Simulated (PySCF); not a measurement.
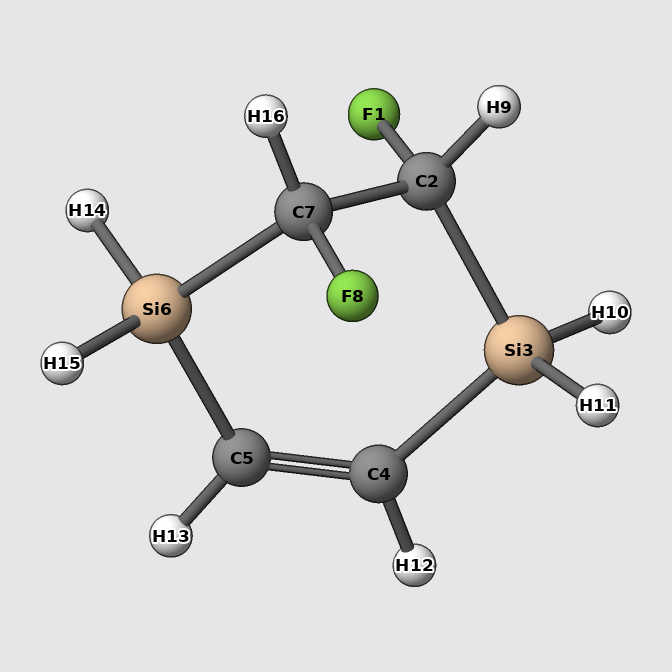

The questions are on isotropic NMR shieldings of the H atoms. Computed geometry: GFN2-xTB optimisation. No frequency run is at hand to confirm it as a minimum. Properties computed with GIAO PBE0/pcSseg-1 NMR shielding, non-relativistic, gas phase (PySCF 2.14.0).

Q: Which H atom is the most shielded (lowest chemical shift)?

A: H10, H15 (27.36 ppm).

Q: Which H atom is the least shielded (highest chemical shift)?

A: H12, H13 (24.40 ppm).

Q: How wide is the range of H shifts?

A: 2.96 ppm.

List the isotropic NMR shieldings of the H atoms.

```csv
atom,σ (ppm)
H9,26.08
H10,27.36
H11,27.18
H12,24.40
H13,24.40
H14,27.18
H15,27.36
H16,26.09
```

The geometry is semi-empirical. Around Si such bond lengths and angles can be off by a tenth of an ångström or more and by several degrees, and values that hang on the shape move with them.

The PBE0/pcSseg-1 NMR shielding run behind this (16 atoms in its input) took 55 s on one thread of Arm Neoverse N1, with a peak memory of 0.78 GiB. The host was shared, so the time is rough.
